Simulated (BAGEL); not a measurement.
# C2HNa (SMILES C#[C][Na]): B3LYP/6-31G(d) (density fitting with qzvpp-jkfit, spherical functions)

What is the energy change on altering one bond length of C2HNa at B3LYP/6-31G* (density fitting with qzvpp-jkfit, spherical functions)? 

The calculation is run with BAGEL 1.2.2.

1 further run of the same task is left out (set aside as unsound or not needed). Runs told in other sessions of the task aren't counted.

## 1. Starting point

The species is C2HNa (4 atoms), meant as a singlet with charge 0. As SMILES, `C#[C][Na]`. The coordinates come from a PBE0-D4/def2-TZVP relaxation.

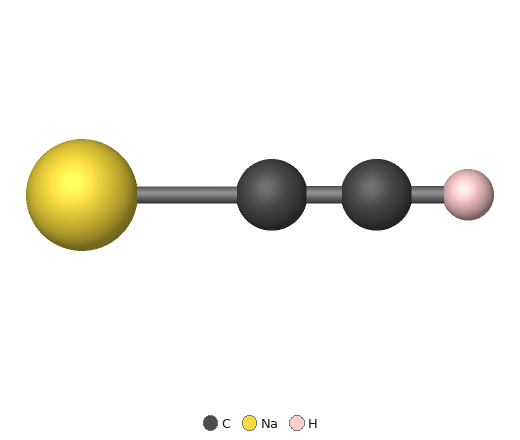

Viewed from a chosen angle; carbon dark grey, sodium yellow, hydrogen pink.

## 2. The energy at B3LYP/6-31G(d) (density fitting with qzvpp-jkfit, spherical functions)

job.json reads:

```json
{ "bagel": [

{
  "title": "molecule",
  "basis": "6-31gs.json",
  "df_basis": "qzvpp-jkfit",
  "angstrom": true,
  "geometry": [
    { "atom": "C", "xyz": [   -0.068600,    0.869500,   -0.131400 ] },
    { "atom": "C", "xyz": [    0.043900,   -0.335200,    0.040400 ] },
    { "atom": "Na", "xyz": [    0.247400,   -2.516600,    0.351600 ] },
    { "atom": "H", "xyz": [   -0.167300,    1.921800,   -0.281000 ] }
  ]
},
{ "title": "ks", "xc_func": "b3lyp" },
{ "title": "print", "file": "orbitals.molden", "orbitals": true }

]}
```

The basis set 6-31G* is read from a file made from the Basis Set Exchange's data (not shown).

Started as:

```console
BAGEL_NUM_THREADS=1 BAGEL job.json > job.out
```

Log:

```text
* using 1 threads per process

  ===============================================================
  ===============================================================

  *** Geometry ***

  { "atom" : "C", "xyz" : [     -0.129635,      1.643117,     -0.248310 ] },
  { "atom" : "C", "xyz" : [      0.082959,     -0.633436,      0.076345 ] },
  { "atom" : "Na", "xyz" : [      0.467518,     -4.755685,      0.664428 ] },
  { "atom" : "H", "xyz" : [     -0.316151,      3.631676,     -0.531013 ] },

  Number of auxiliary basis functions:      280

  Since a DF basis is specified, we compute 2- and 3-index integrals:
    o Being stored without compression. Storage requirement is 0.005 GB

  Number of basis functions:       48
  Number of electrons      :       24

    * METHOD: MOLECULE                             0.04

  *** Kohn-Sham DFT ***

    * Removing 5441 points whose weight is below 1.00e-10
    * Grid points: 54183

  === Nuclear Repulsion ===
    47.1933841118

       - DIIS with orbital gradients will be used.

  === KS iteration (b3lyp / 6-31gs.json) ===
      0       -226.49002587          0.13034981           0.07
      1       -230.84975786          0.12578093           0.06
      2       -228.91312543          0.14788457           0.05
      3       -238.30856709          0.06712762           0.05
      4       -238.74436745          0.04231280           0.05
      5       -238.82090864          0.03654146           0.05
      6       -238.87705242          0.03086476           0.05
      7       -239.01173941          0.00654415           0.05
      8       -239.01777989          0.00026368           0.05
      9       -239.01779598          0.00005712           0.05
     10       -239.01779659          0.00000707           0.05
     11       -239.01779660          0.00000091           0.05
     12       -239.01779660          0.00000017           0.05
     13       -239.01779660          0.00000004           0.05
     14       -239.01779660          0.00000000           0.05
    * SCF iteration converged.

    * Permanent dipole moment:
           (   -0.252328,     2.707732,    -0.386564) a.u.

    * METHOD: KS                                   0.93

    * METHOD: PRINT                                0.00

  ===============================================================
```

Run time: 1.1 s. Hardware: 1 thread of Intel Xeon 6975P-C (Granite Rapids), shared host; peak memory 0.15 GiB.

## 3. The distorted shape at the same level

dft.json reads:

```json
{ "bagel": [

{
  "title": "molecule",
  "basis": "6-31gs.json",
  "df_basis": "qzvpp-jkfit",
  "angstrom": true,
  "geometry": [
    { "atom": "C", "xyz": [   -0.124848,    1.471834,   -0.217298 ] },
    { "atom": "C", "xyz": [    0.043900,   -0.335200,    0.040400 ] },
    { "atom": "Na", "xyz": [    0.247400,   -2.516600,    0.351600 ] },
    { "atom": "H", "xyz": [   -0.223548,    2.524134,   -0.366898 ] }
  ]
},
{ "title": "ks", "xc_func": "b3lyp" },
{ "title": "print", "file": "orbitals.molden", "orbitals": true }

]}
```

The basis set 6-31G* is read from a file made from the Basis Set Exchange's data (not shown).

Started as:

```console
BAGEL_NUM_THREADS=1 BAGEL dft.json > dft.out
```

Log:

```text
* using 1 threads per process

  ===============================================================
  ===============================================================

  *** Geometry ***

  { "atom" : "C", "xyz" : [     -0.235929,      2.781363,     -0.410634 ] },
  { "atom" : "C", "xyz" : [      0.082959,     -0.633436,      0.076345 ] },
  { "atom" : "Na", "xyz" : [      0.467518,     -4.755685,      0.664428 ] },
  { "atom" : "H", "xyz" : [     -0.422444,      4.769922,     -0.693337 ] },

  Number of auxiliary basis functions:      280

  Since a DF basis is specified, we compute 2- and 3-index integrals:
    o Being stored without compression. Storage requirement is 0.005 GB

  Number of basis functions:       48
  Number of electrons      :       24

    * METHOD: MOLECULE                             0.04

  *** Kohn-Sham DFT ***

    * Removing 4871 points whose weight is below 1.00e-10
    * Grid points: 54753

  === Nuclear Repulsion ===
    40.0151405949

       - DIIS with orbital gradients will be used.

  === KS iteration (b3lyp / 6-31gs.json) ===
      0       -227.48905335          0.09415209           0.08
      1       -228.57504130          0.13535064           0.06
      2       -226.03822212          0.11585056           0.05
      3       -235.13270623          0.09962740           0.06
      4       -237.07127429          0.07567594           0.05
      5       -237.46564683          0.07267951           0.06
      6       -236.67296162          0.08381717           0.05
      7       -237.29546664          0.08058002           0.05
      8       -232.48766194          0.15499188           0.05
      9       -238.68941619          0.02566190           0.05
     10       -238.78263210          0.00589882           0.05
     11       -238.78347835          0.00582218           0.05
     12       -238.78826008          0.00159668           0.05
     13       -238.78860197          0.00011837           0.05
     14       -238.78860503          0.00005493           0.05
     15       -238.78860543          0.00000311           0.05
     16       -238.78860543          0.00000149           0.05
     17       -238.78860543          0.00000007           0.05
     18       -238.78860543          0.00000002           0.05
     19       -238.78860543          0.00000001           0.05
    * SCF iteration converged.

    * Permanent dipole moment:
           (   -0.274910,     2.950788,    -0.421389) a.u.

    * METHOD: KS                                   1.22

    * METHOD: PRINT                                0.00

  ===============================================================
```

It took 1.4 s on 1 thread of Intel Xeon 6975P-C (Granite Rapids), shared host; peak memory 0.15 GiB.

## 4. Summary of results

At B3LYP/6-31G* (density fitting with qzvpp-jkfit, spherical functions):

| quantity | value |
| --- | --- |
| first shape: total energy | -239.01780 Eh |
| first shape: dipole moment | 6.98 D |
| first shape: HOMO energy | -5.26 eV |
| first shape: LUMO energy | -1.74 eV |
| first shape: HOMO–LUMO gap | 3.52 eV |
| distorted shape: total energy | -238.78861 Eh |
| distorted shape: dipole moment | 7.61 D |
| distorted shape: HOMO energy | -4.04 eV |
| distorted shape: LUMO energy | -2.11 eV |
| distorted shape: HOMO–LUMO gap | 1.93 eV |
| energy change with the C1–C2 bond stretched from 1.222 to 1.833 Å | 6.237 eV |

What this shows: With the C1–C2 bond stretched from 1.222 to 1.833 Å the energy rises by 6.24 eV (144 kcal/mol). The first shape isn't relaxed at this level, so the change isn't measured from a minimum. A restricted reference can't describe the breaking bond well at this length.
